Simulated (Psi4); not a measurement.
Molecular dynamics, with input and output: CH5AsSi (part 1 of 2)

CH5AsSi, computed with TPSS/6-31G*, RKS (Psi4 1.11).

The geometry comes from this level: PBE0-D4/def2-TZVP.

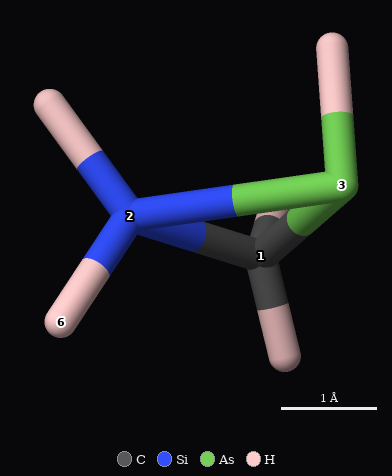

**Figure 1.** The input geometry (stick view, seen at a tilt; atoms are numbered from 1 in the order of the input).

### Input (run_ase.py)
```python
import numpy as np
from ase.calculators.psi4 import Psi4
from ase.io import read
from ase import units
from ase.md.velocitydistribution import MaxwellBoltzmannDistribution, Stationary
from ase.md.verlet import VelocityVerlet

a = read('ch5assi.xyz')
calc = Psi4(atoms=a, method='tpss', basis='6-31G*', memory='1600MB', num_threads=1, charge=0, multiplicity=1, label='psi4-calc')
calc.psi4.set_options({'df_basis_scf': 'def2-universal-jkfit'})
a.calc = calc

MaxwellBoltzmannDistribution(a, temperature_K=1000.0, rng=np.random.default_rng(79))
Stationary(a)
dyn = VelocityVerlet(a, 1.0 * units.fs)
def show():
    ep, ek = a.get_potential_energy(), a.get_kinetic_energy()
    print(f'step {dyn.nsteps:3d}  Epot {ep:14.6f}  Ekin {ek:9.6f}  Etot {ep + ek:14.6f} eV  T {a.get_temperature():7.1f} K')
dyn.attach(show)
dyn.run(40)
```

### File ch5assi.xyz
```
8
CH5AsSi
C     -0.770300     0.017900    -0.576000
Si     0.707800     0.663100     0.315700
As    -0.538100    -1.122700     1.107200
H     -0.667200    -0.524000    -1.509300
H     -1.690700     0.591800    -0.522300
H      0.581300     1.973900     0.990500
H      2.040800     0.422300    -0.277100
H      0.428400    -2.079400     0.415600
```

Hardware: 1 thread of Intel Xeon @ 2.50GHz (Skylake/Cascade Lake), 176 GiB of memory available, shared host.

Launch command:
```bash
python run_ase.py
```

### Log
```
gradient() will perform analytic gradient computation.

   => Loading Basis Set <=

    Name: 6-31G*
    Role: ORBITAL
    Keyword: BASIS

         ---------------------------------------------------------
                                   SCF
                              RKS Reference
                        1 Threads,   1525 MiB Core
         ---------------------------------------------------------

  ==> Geometry <==

    Molecular point group: c1
    Full point group: C1

    Geometry (in Angstrom), charge = 0, multiplicity = 1:

       Center              X                  Y                   Z               Mass
    ------------   -----------------  -----------------  -----------------  -----------------
         C           -0.340622521072     0.677157956227    -1.393012107451    12.000000000000
         SI           1.018263666299     1.234979562442    -0.241710891052    27.976926534650
         AS          -0.356557390885    -0.618180742835     0.372862042024    74.921594570000
         H           -0.197384100305     0.338030663853    -2.418570322167     1.007825032230
         H           -1.361846466554     1.078789187582    -1.276064596955     1.007825032230
         H            0.764972966773     2.750752392523     0.325907271890     1.007825032230
         H            2.389465535713     1.157616999858    -0.893930814758     1.007825032230
         H            0.700260697098    -1.715178672197    -0.159682191935     1.007825032230

  Running in c1 symmetry.

  Rotational constants: A =      0.39689  B =      0.11432  C =      0.09627 [cm^-1]
  Rotational constants: A =  11898.42554  B =   3427.29383  C =   2886.23976 [MHz]
  Nuclear repulsion =  235.811658512819463

  Charge       = 0
  Multiplicity = 1
  Electrons    = 58
  Nalpha       = 29
  Nbeta        = 29

  ==> Algorithm <==

  SCF Algorithm Type is DF.
  DIIS enabled.
  MOM disabled.
  Fractional occupation disabled.
  Guess Type is SAD.
  Energy threshold   = 1.00e-08
  Density threshold  = 1.00e-08
  Integral threshold = 1.00e-12

  ==> Primary Basis <==

  Basis Set: 6-31G*
    Blend: 6-31G*
    Number of shells: 36
    Number of basis functions: 79
    Number of Cartesian functions: 79
    Spherical Harmonics?: false
    Max angular momentum: 2

  ==> DFT Potential <==

   => LibXC <=

    Version 7.1.2

   => Composite Functional: TPSS <=

    TPSS Meta-GGA XC Functional

    Deriv               =              1
    GGA                 =           TRUE
    Meta                =           TRUE

    Exchange Hybrid     =          FALSE
    MP2 Hybrid          =          FALSE

   => Exchange Functionals <=

    1.0000   XC_MGGA_X_TPSS

   => Correlation Functionals <=

    1.0000   XC_MGGA_C_TPSS

   => LibXC Density Thresholds  <==

    XC_MGGA_C_TPSS:  1.00E-15
    XC_MGGA_X_TPSS:  1.00E-15

   => Molecular Quadrature <=

    Radial Scheme          =       TREUTLER
    Pruning Scheme         =           NONE
    Nuclear Scheme         =       TREUTLER

    Blocking Scheme        =         OCTREE
    BS radius alpha        =              1
    Pruning alpha          =              1
    Radial Points          =             75
    Spherical Points       =            302
    Total Points           =         172735
    Total Blocks           =           1356
    Max Points             =            256
    Max Functions          =             78
    Weights Tolerance      =       1.00E-15

   => Loading Basis Set <=

    Name: DEF2-UNIVERSAL-JKFIT
    Role: JKFIT
    Keyword: DF_BASIS_SCF

  ==> Integral Setup <==

  DFHelper Memory: AOs need 0.040 GiB; user supplied 0.371 GiB.
  SCF_SUBTYPE=INCORE selected. In-core MEM_DF algorithm will be used.
  Using in-core AOs.

  ==> MemDFJK: Density-Fitted J/K Matrices <==

    J tasked:                   Yes
    K tasked:                    No
    wK tasked:                   No
    Memory [MiB]:               379
    Algorithm:                 Core
    Schwarz Cutoff:           1E-12
    Mask sparsity (%):       0.8652
    Fitting Condition:        1E-10

   => Auxiliary Basis Set <=

  Basis Set: DEF2-UNIVERSAL-JKFIT
    Blend: DEF2-UNIVERSAL-JKFIT
    Number of shells: 153
    Number of basis functions: 715
    Number of Cartesian functions: 715
    Spherical Harmonics?: false
    Max angular momentum: 5

  Cached 100.0% of DFT collocation blocks in 0.747 [GiB].

  Minimum eigenvalue in the overlap matrix is 6.3477959581E-04.
  Reciprocal condition number of the overlap matrix is 9.4543517653E-05.
    Using symmetric orthogonalization.

  ==> Pre-Iterations <==

  SCF Guess: Superposition of Atomic Densities via on-the-fly atomic UHF (no occupation information).

   -------------------------
    Irrep   Nso     Nmo
   -------------------------
     A         79      79
   -------------------------
    Total      79      79
   -------------------------

  ==> Iterations <==

                           Total Energy        Delta E     RMS |[F,P]|

   @DF-RKS iter SAD: -2562.71968028061747   -2.56272e+03   0.00000e+00
   @DF-RKS iter   1: -2564.61702844050205   -1.89735e+00   3.74705e-02 ADIIS/DIIS
   @DF-RKS iter   2: -2562.04214191110623    2.57489e+00   6.25380e-02 ADIIS/DIIS
   @DF-RKS iter   3: -2566.08151814546181   -4.03938e+00   6.57242e-03 ADIIS/DIIS
   @DF-RKS iter   4: -2566.08062617130781    8.91974e-04   2.68256e-03 ADIIS/DIIS
   @DF-RKS iter   5: -2566.12465681018330   -4.40306e-02   4.86968e-04 ADIIS/DIIS
   @DF-RKS iter   6: -2566.12548108332066   -8.24273e-04   3.14023e-04 ADIIS/DIIS
   @DF-RKS iter   7: -2566.12578621446710   -3.05131e-04   5.21317e-05 DIIS
   @DF-RKS iter   8: -2566.12579611705678   -9.90259e-06   1.29686e-05 DIIS
   @DF-RKS iter   9: -2566.12579688691312   -7.69856e-07   1.31706e-06 DIIS
   @DF-RKS iter  10: -2566.12579689481754   -7.90442e-09   4.66380e-07 DIIS
   @DF-RKS iter  11: -2566.12579689603308   -1.21554e-09   1.11947e-07 DIIS
   @DF-RKS iter  12: -2566.12579689609674   -6.36646e-11   3.01290e-08 DIIS
   @DF-RKS iter  13: -2566.12579689610038   -3.63798e-12   3.86070e-09 DIIS
  Energy and wave function converged.

  ==> Post-Iterations <==

   Electrons on quadrature grid:
      Ntotal   =   58.0000178553 ; deviation = 1.786e-05

    Orbital Energies [Eh]
    ---------------------

    Doubly Occupied:

       1A   -424.801390     2A    -65.709665     3A    -53.347171
       4A    -47.656226     5A    -47.655205     6A    -47.655046
       7A    -10.014427     8A     -6.807663     9A     -5.132809
      10A     -4.882153    11A     -4.878151    12A     -4.877988
      13A     -3.508200    14A     -3.507441    15A     -3.507184
      16A     -1.502544    17A     -1.501836    18A     -1.501195
      19A     -1.498094    20A     -1.497937    21A     -0.657831
      22A     -0.533407    23A     -0.459611    24A     -0.391718
      25A     -0.341953    26A     -0.311553    27A     -0.283946
      28A     -0.232102    29A     -0.229385

    Virtual:

      30A     -0.059893    31A     -0.038883    32A      0.002353
      33A      0.028168    34A      0.053760    35A      0.073497
      36A      0.132432    37A      0.135977    38A      0.178098
      39A      0.197095    40A      0.233267    41A      0.235719
      42A      0.244643    43A      0.257683    44A      0.299568
      45A      0.326761    46A      0.424824    47A      0.488507
      48A      0.514068    49A      0.531493    50A      0.556702
      51A      0.583119    52A      0.620118    53A      0.668301
      54A      0.680725    55A      0.688084    56A      0.802032
      57A      0.849015    58A      0.857650    59A      0.892272
      60A      0.930087    61A      1.002758    62A      1.047419
      63A      1.135632    64A      1.173866    65A      1.381048
      66A      1.689616    67A      1.870543    68A      2.039086
      69A      2.116616    70A      2.252186    71A      2.910790
      72A      3.715187    73A      3.743405    74A      3.772718
      75A      3.846867    76A      3.921449    77A      4.146113
      78A      4.566108    79A     88.933127

    Final Occupation by Irrep:
              A
    DOCC [    29 ]
    NA   [    29 ]
    NB   [    29 ]

  @DF-RKS Final Energy: -2566.12579689610038

   => Energetics <=

    Nuclear Repulsion Energy =            235.8116585128194629
    One-Electron Energy =               -4038.7390672054043534
    Two-Electron Energy =                1347.8727619405026417
    DFT Exchange-Correlation Energy =    -111.0711501440182047
    Empirical Dispersion Energy =           0.0000000000000000
    VV10 Nonlocal Energy =                  0.0000000000000000
    Total Energy =                      -2566.1257968961003826

Computation Completed

Properties will be evaluated at   0.000000,   0.000000,   0.000000 [a0]

Properties computed using the SCF density matrix

 Multipole Moments:

 ------------------------------------------------------------------------------------
     Multipole            Electronic (a.u.)      Nuclear  (a.u.)        Total (a.u.)
 ------------------------------------------------------------------------------------

 L = 1.  Multiply by 2.5417464519 to convert [e a0] to [Debye]
 Dipole X            :         -5.1255449            5.1797978            0.0542528
 Dipole Y            :         -8.6156640            8.6222679            0.0066039
 Dipole Z            :          7.0251192           -7.2941886           -0.2690695
 Magnitude           :                                                    0.2745639

 ------------------------------------------------------------------------------------

	total time  =         22 seconds =       0.37 minutes

         ------------------------------------------------------------
                                   SCF GRAD
         ------------------------------------------------------------

  ==> Geometry <==

    Molecular point group: c1
    Full point group: C1

    Geometry (in Angstrom), charge = 0, multiplicity = 1:

       Center              X                  Y                   Z               Mass
    ------------   -----------------  -----------------  -----------------  -----------------
         C           -0.340622521072     0.677157956227    -1.393012107451    12.000000000000
         SI           1.018263666299     1.234979562442    -0.241710891052    27.976926534650
         AS          -0.356557390885    -0.618180742835     0.372862042024    74.921594570000
         H           -0.197384100305     0.338030663853    -2.418570322167     1.007825032230
         H           -1.361846466554     1.078789187582    -1.276064596955     1.007825032230
         H            0.764972966773     2.750752392523     0.325907271890     1.007825032230
         H            2.389465535713     1.157616999858    -0.893930814758     1.007825032230
         H            0.700260697098    -1.715178672197    -0.159682191935     1.007825032230

  Nuclear repulsion =  235.811658512819463

  ==> Basis Set <==

  Basis Set: 6-31G*
    Blend: 6-31G*
    Number of shells: 36
    Number of basis functions: 79
    Number of Cartesian functions: 79
    Spherical Harmonics?: false
    Max angular momentum: 2

  ==> DFJKGrad: Density-Fitted SCF Gradients <==

    Gradient:                    1
    J tasked:                  Yes
    K tasked:                   No
    wK tasked:                  No
    Integrals threads:           1
    Memory [MiB]:             1144
    Schwarz Cutoff:          1E-12
    Fitting Condition:       1E-10

   => Auxiliary Basis Set <=

  Basis Set: DEF2-UNIVERSAL-JKFIT
    Blend: DEF2-UNIVERSAL-JKFIT
    Number of shells: 153
    Number of basis functions: 715
    Number of Cartesian functions: 715
    Spherical Harmonics?: false
    Max angular momentum: 5

  ==> DFT Potential <==

   => LibXC <=

    Version 7.1.2

   => Composite Functional: TPSS <=

    TPSS Meta-GGA XC Functional

    Deriv               =              1
    GGA                 =           TRUE
    Meta                =           TRUE

    Exchange Hybrid     =          FALSE
    MP2 Hybrid          =          FALSE

   => Exchange Functionals <=

    1.0000   XC_MGGA_X_TPSS

   => Correlation Functionals <=

    1.0000   XC_MGGA_C_TPSS

   => LibXC Density Thresholds  <==

    XC_MGGA_C_TPSS:  1.00E-15
    XC_MGGA_X_TPSS:  1.00E-15

   => Molecular Quadrature <=

    Radial Scheme          =       TREUTLER
    Pruning Scheme         =           NONE
    Nuclear Scheme         =       TREUTLER

    Blocking Scheme        =         OCTREE
    BS radius alpha        =              1
    Pruning alpha          =              1
    Radial Points          =             75
    Spherical Points       =            302
    Total Points           =         172735
    Total Blocks           =           1356
    Max Points             =            256
    Max Functions          =             78
    Weights Tolerance      =       1.00E-15

  -Total Gradient:
     Atom            X                  Y                   Z
    ------   -----------------  -----------------  -----------------
       1        0.015026481288     0.002595526656    -0.015142260069
       2        0.005826912499    -0.036479073015     0.001966773283
       3       -0.022685624371     0.005196888491     0.022239210402
       4       -0.003735997324     0.010090531218    -0.002390746250
       5       -0.008889565372    -0.005782455503     0.001681360798
       6       -0.007354690990     0.037579901054     0.007797222535
       7        0.009775809409     0.003282466219    -0.009249572501
       8        0.011975841393    -0.016459809729    -0.006869285179

	total time  =          2 seconds =       0.03 minutes
```

### Trajectory as extended XYZ (Å, eV, eV/Å), 41 frames, from step=0 to step=40
```
8
Properties=species:S:1:pos:R:3:forces:R:3 step=0 energy=-69828.31859
C    -0.7703    0.0179   -0.5760   -0.1797   0.0438  -0.3120
Si    0.7078    0.6631    0.3157    0.4399   0.3314   0.1598
As   -0.5381   -1.1227    1.1072   -0.1909  -0.2946   0.4623
H    -0.6672   -0.5240   -1.5093   -0.0141  -0.1046  -0.1963
H    -1.6907    0.5918   -0.5223   -0.1827   0.0921  -0.0120
H     0.5813    1.9739    0.9905    0.0144   0.0268  -0.0058
H     2.0408    0.4223   -0.2771    0.0269   0.0098  -0.0112
H     0.4284   -2.0794    0.4156    0.0883  -0.1078  -0.0893
8
Properties=species:S:1:pos:R:3:forces:R:3 step=1 energy=-69828.25432
C    -0.7606    0.0089   -0.5712   -0.0587   0.0504  -0.4985
Si    0.7089    0.6684    0.3170    0.3935  -0.7546  -0.2011
As   -0.5405   -1.1232    1.1063   -0.2535  -0.1893   0.4714
H    -0.6420   -0.5095   -1.5237   -0.1342  -0.0299   0.0452
H    -1.6653    0.5902   -0.4962   -0.4498   0.2393  -0.1473
H     0.5933    1.9146    0.9920   -0.1029   1.1228   0.5410
H     2.0312    0.4114   -0.2583    0.2752  -0.0238  -0.1103
H     0.4086   -2.0269    0.3616    0.3322  -0.4179  -0.1036
8
Properties=species:S:1:pos:R:3:forces:R:3 step=2 energy=-69828.11295
C    -0.7509   -0.0001   -0.5668   -0.0961   0.1781  -0.6888
Si    0.7102    0.6734    0.3182    0.3715  -1.7952  -0.6178
As   -0.5430   -1.1237    1.1054   -0.2299  -0.1846   0.4462
H    -0.6181   -0.4952   -1.5377   -0.2526   0.0351   0.2839
H    -1.6442    0.5908   -0.4716   -0.5636   0.2988  -0.2867
H     0.6043    1.8661    0.9986   -0.2081   2.1664   1.1146
H     2.0242    0.4004   -0.2406    0.4844  -0.0526  -0.1871
H     0.3919   -1.9783    0.3066    0.4965  -0.6483  -0.0667
8
Properties=species:S:1:pos:R:3:forces:R:3 step=3 energy=-69827.98377
C    -0.7414   -0.0090   -0.5630   -0.3329   0.4792  -0.8073
Si    0.7115    0.6778    0.3192    0.3781  -2.3336  -0.8288
As   -0.5454   -1.1242    1.1045   -0.0927  -0.2977   0.3476
H    -0.5966   -0.4806   -1.5489   -0.3520   0.0543   0.4435
H    -1.6285    0.5944   -0.4496   -0.4904   0.2415  -0.4305
H     0.6133    1.8384    1.0159   -0.2585   2.6875   1.4347
H     2.0218    0.3888   -0.2246    0.6058  -0.0625  -0.2224
H     0.3800   -1.9360    0.2510    0.5447  -0.7705   0.0612
8
Properties=species:S:1:pos:R:3:forces:R:3 step=4 energy=-69827.93547
C    -0.7321   -0.0175   -0.5598   -0.7155   0.9219  -0.8157
Si    0.7130    0.6814    0.3199    0.4207  -2.0860  -0.6150
As   -0.5479   -1.1247    1.1038    0.1437  -0.5022   0.1658
H    -0.5785   -0.4655   -1.5559   -0.4180   0.0139   0.4794
H    -1.6175    0.6002   -0.4318   -0.2849   0.0967  -0.5687
H     0.6199    1.8363    1.0470   -0.2342   2.3914   1.2726
H     2.0252    0.3766   -0.2108    0.6088  -0.0425  -0.2067
H     0.3733   -1.9011    0.1959    0.4816  -0.7945   0.2861
8
Properties=species:S:1:pos:R:3:forces:R:3 step=5 energy=-69827.93561
C    -0.7233   -0.0252   -0.5573   -1.1359   1.4190  -0.7174
Si    0.7147    0.6843    0.3204    0.5188  -1.2633  -0.0416
As   -0.5504   -1.1253    1.1030    0.4303  -0.7433  -0.0719
H    -0.5644   -0.4503   -1.5584   -0.4432  -0.0812   0.3829
H    -1.6092    0.6070   -0.4195   -0.0493  -0.0701  -0.6807
H     0.6242    1.8572    1.0902   -0.1603   1.4852   0.6976
H     2.0345    0.3640   -0.1989    0.4946   0.0094  -0.1452
H     0.3712   -1.8737    0.1436    0.3471  -0.7565   0.5738
8
Properties=species:S:1:pos:R:3:forces:R:3 step=6 energy=-69827.90636
C    -0.7155   -0.0318   -0.5554   -1.4909   1.8747  -0.5504
Si    0.7165    0.6868    0.3208    0.6780  -0.3338   0.6241
As   -0.5528   -1.1260    1.1022    0.7116  -0.9667  -0.3193
H    -0.5545   -0.4358   -1.5571   -0.4278  -0.2121   0.1821
H    -1.6013    0.6130   -0.4136    0.1247  -0.1958  -0.7457
H     0.6269    1.8923    1.1401   -0.0793   0.4428  -0.0079
H     2.0485    0.3515   -0.1885    0.2951   0.0849  -0.0556
H     0.3725   -1.8536    0.0968    0.1903  -0.6944   0.8702
8
Properties=species:S:1:pos:R:3:forces:R:3 step=7 energy=-69827.82013
C    -0.7089   -0.0369   -0.5539   -1.7105   2.2116  -0.3805
Si    0.7186    0.6891    0.3215    0.8712   0.3890   1.1720
As   -0.5551   -1.1269    1.1014    0.9464  -1.1375  -0.5354
H    -0.5487   -0.4234   -1.5541   -0.3800  -0.3497  -0.0585
H    -1.5923    0.6173   -0.4149    0.1840  -0.2407  -0.7514
H     0.6289    1.9316    1.1899   -0.0162  -0.4100  -0.6152
H     2.0653    0.3398   -0.1786    0.0589   0.1698   0.0399
H     0.3755   -1.8402    0.0584    0.0480  -0.6322   1.1271
8
Properties=species:S:1:pos:R:3:forces:R:3 step=8 energy=-69827.70784
C    -0.7036   -0.0402   -0.5527   -1.7595   2.3773  -0.2905
Si    0.7209    0.6916    0.3226    1.0531   0.8316   1.5373
As   -0.5573   -1.1279    1.1006    1.1142  -1.2411  -0.6961
H    -0.5466   -0.4143   -1.5517   -0.3145  -0.4599  -0.2486
H    -1.5816    0.6192   -0.4234    0.1127  -0.1910  -0.6972
H     0.6308    1.9669    1.2339    0.0238  -0.9852  -1.0436
H     2.0827    0.3297   -0.1683   -0.1663   0.2489   0.1221
H     0.3790   -1.8328    0.0307   -0.0616  -0.5798   1.3150
8
Properties=species:S:1:pos:R:3:forces:R:3 step=9 energy=-69827.61739
C    -0.6998   -0.0416   -0.5517   -1.6379   2.3521  -0.3457
Si    0.7237    0.6944    0.3243    1.1817   1.0416   1.7397
As   -0.5594   -1.1290    1.0996    1.2085  -1.2752  -0.7922
H    -0.5474   -0.4096   -1.5517   -0.2458  -0.5149  -0.3072
H    -1.5697    0.6193   -0.4386   -0.0716  -0.0566  -0.5933
H     0.6329    1.9929    1.2678    0.0448  -1.3176  -1.3025
H     2.0985    0.3220   -0.1568   -0.3448   0.3103   0.1788
H     0.3820   -1.8309    0.0156   -0.1327  -0.5386   1.4212
8
Properties=species:S:1:pos:R:3:forces:R:3 step=10 energy=-69827.58350
C    -0.6973   -0.0411   -0.5510   -1.3906   2.1638  -0.5513
Si    0.7268    0.6975    0.3265    1.2291   1.0844   1.8168
As   -0.5613   -1.1303    1.0985    1.2291  -1.2417  -0.8221
H    -0.5507   -0.4099   -1.5546   -0.1817  -0.5050  -0.2072
H    -1.5585    0.6188   -0.4594   -0.3159   0.1249  -0.4591
H     0.6354    2.0062    1.2893    0.0516  -1.4635  -1.4243
H     2.1110    0.3173   -0.1436   -0.4551   0.3467   0.2042
H     0.3836   -1.8342    0.0141   -0.1645  -0.5084   1.4421
```

Time and hardware: the Psi4 run behind this (8 atoms in its input) took 15 min of wall time on one thread of Intel Xeon Platinum 8259CL (Skylake/Cascade Lake). The machine was shared with other jobs.
